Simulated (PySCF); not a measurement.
**Excited-state calculation of C$_{6}$H$_{9}$N$_{2}$O (charge +1)**

System: C$_{6}$H$_{9}$N$_{2}$O, charge +1.
Method: TDDFT B97-2/IGLO-II, vertical, gas phase, core orbitals frozen in the response (PySCF 2.14.0).

The geometry comes from this level: GFN2-xTB. It belongs to a series of runs on one base structure; here: B97-2/IGLO-II; 3 states; guess sap; conv 1e-08.

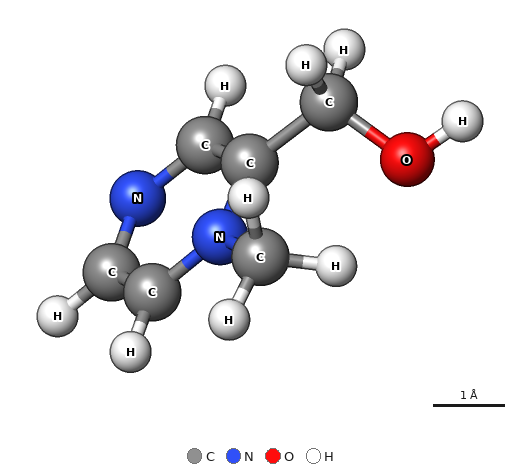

**Figure 1.** The structure (ball-and-stick view, seen at a tilt). Bond lengths as drawn: C–C 1.39 to 1.50 Å, C–H 1.08 to 1.10 Å, C–N 1.31 to 1.44 Å, C–O 1.41 Å and H–O 0.96 Å.

**Input file**
```
{"job": {"kind": "uv", "xc": "B97-2", "basis": "IGLO-II", "nstates": 3, "ntriplets": 0, "tda": false, "scf": {"guess": "sap", "conv": 1e-08}}, "charge": 1, "multiplicity": 1}
C      0.576691     1.656511    -0.524888
N      0.639851     0.251044    -0.213572
C      1.754541    -0.439657    -0.482654
C      1.830790    -1.785531    -0.159353
N      0.828820    -2.409627     0.431811
C     -0.265328    -1.726319     0.680961
C     -0.408015    -0.373393     0.355502
C     -1.695028     0.362804     0.606037
O     -2.138636     0.932162    -0.601953
H     -0.266375     1.848542    -1.191166
H      1.501069     1.985312    -0.992655
H      0.414152     2.231781     0.388625
H      2.575560     0.081047    -0.952573
H      2.713001    -2.370208    -0.376901
H     -1.072980    -2.267662     1.154212
H     -2.427626    -0.345982     1.007600
H     -1.520396     1.141409     1.369115
H     -3.048850     1.234083    -0.509804
```

The first line tells a small driver script what to run in PySCF; the rest is the geometry in Å.

Command:
```bash
OMP_NUM_THREADS=1 python <driver script> task.json out
```

**What the program printed**
```
final grid: 148792 points
cycle   1  E = -388.1559033327  dE =  2.612e+01  |g| = 8.318e+00  |ddm| = 4.282e+01
cycle   2  E = -312.8661740226  dE =  7.529e+01  |g| = 1.976e+01  |ddm| = 4.848e+01
cycle   3  E = -366.7061560233  dE = -5.384e+01  |g| = 1.135e+01  |ddm| = 2.131e+01
cycle   4  E = -406.0260877129  dE = -3.932e+01  |g| = 6.239e+00  |ddm| = 1.178e+01
cycle   5  E = -402.1942613782  dE =  3.832e+00  |g| = 6.847e+00  |ddm| = 1.280e+01
cycle   6  E = -417.7838815803  dE = -1.559e+01  |g| = 1.713e+00  |ddm| = 9.029e+00
cycle   7  E = -417.5624545061  dE =  2.214e-01  |g| = 1.934e+00  |ddm| = 3.371e+00
cycle   8  E = -418.4438758062  dE = -8.814e-01  |g| = 3.397e-01  |ddm| = 2.440e+00
cycle   9  E = -418.4508040808  dE = -6.928e-03  |g| = 2.656e-01  |ddm| = 4.154e-01
cycle  10  E = -418.4674030728  dE = -1.660e-02  |g| = 5.035e-02  |ddm| = 2.078e-01
cycle  11  E = -418.4679179118  dE = -5.148e-04  |g| = 1.960e-02  |ddm| = 5.310e-02
cycle  12  E = -418.4680102926  dE = -9.238e-05  |g| = 3.792e-03  |ddm| = 1.890e-02
cycle  13  E = -418.4680125706  dE = -2.278e-06  |g| = 2.354e-03  |ddm| = 5.669e-03
cycle  14  E = -418.4680138737  dE = -1.303e-06  |g| = 5.662e-04  |ddm| = 2.177e-03
cycle  15  E = -418.4680139547  dE = -8.099e-08  |g| = 1.939e-04  |ddm| = 5.869e-04
cycle  16  E = -418.4680139638  dE = -9.141e-09  |g| = 4.975e-05  |ddm| = 1.658e-04
converged SCF energy = -418.4680139638

Static polarisability (au): isotropic 76.475, principal 46.199 84.884 98.342

Singlet excitations
state   eV       nm        f      main configurations
  1   3.7183    333.4   0.00332   H->L 0.57, H-1->L 0.42
  2   4.1894    295.9   0.01176   H-1->L 0.57, H->L 0.41
  3   4.8519    255.5   0.00011   H->L+1 0.52, H-1->L+1 0.48
```

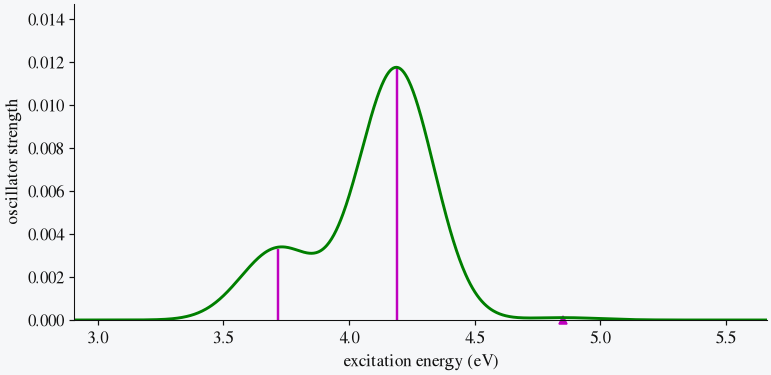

**Figure 2.** Computed excitations as sticks (degenerate states added up, dark ones marked on the axis), with a Gaussian envelope of 0.35 eV full width at half maximum, scaled to the tallest. Of the 3 states the lowest lies at 3.72 eV (f = 0.003); the strongest line is at 4.19 eV, or 296 nm (f = 0.012).

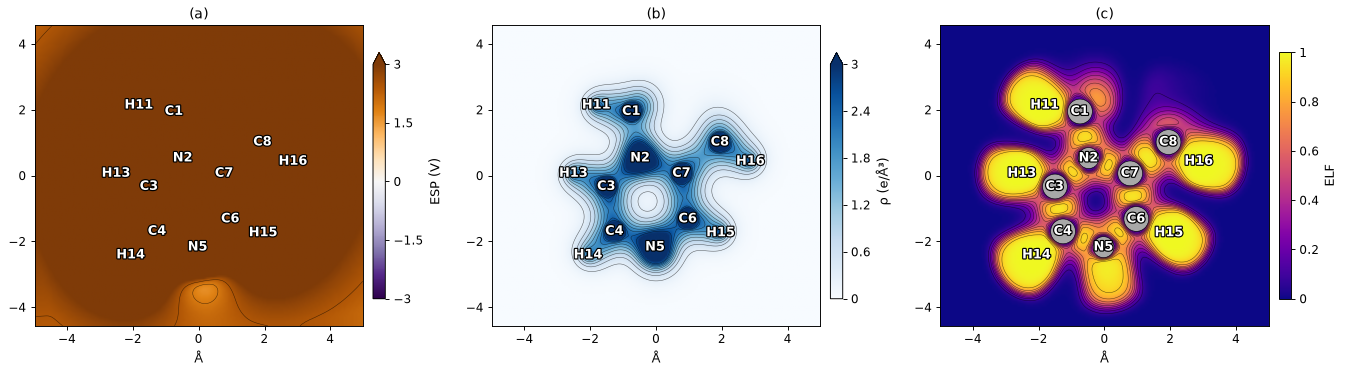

**Figure 3.** (a) electrostatic potential; (b) electron density; (c) ELF on the plane of atoms N2, C7 and C6. Grey discs, where drawn, cover atomic cores. Atoms in the plane: C, N and H. C–N (1.44 Å): ρ is about 2 e/Å³ halfway, with its minimum of 1.7 e/Å³ about 0.5 Å from C; the ELF peaks at about 0.95 between the atoms (localised, shared-pair bonding). The potential has no marked negative region in this plane.

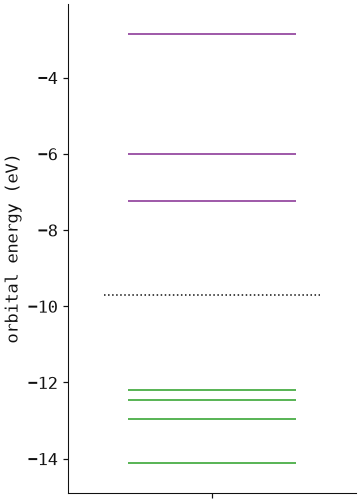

**Figure 4.** Orbital energies near the frontier; the dotted line parts filled from empty levels, and levels within 0.02 eV of each other stand side by side. Highest filled −12.20 eV, lowest empty −7.23 eV, 4.97 eV apart.

**Results in brief**

```json
{"quantity": "outcome", "value": "converged"}
{"quantity": "total energy", "value": "−418.468014 hartree"}
{"quantity": "HOMO", "value": "−12.20 eV"}
{"quantity": "LUMO", "value": "−7.23 eV"}
{"quantity": "mean polarisability", "value": "76.47 a.u."}
{"quantity": "lowest excitation", "value": "3.72 eV"}
{"quantity": "hardware", "value": "1 CPU thread, shared host"}
{"quantity": "wall time", "value": "55 s"}
{"quantity": "peak memory", "value": "0.97 GiB"}
```

**Notes**

Settings chosen away from the usual ones: B97-2/IGLO-II; 3 states; guess sap; conv 1e-08.

Hardware: one thread of Arm Neoverse V1. The machine was shared with other jobs.
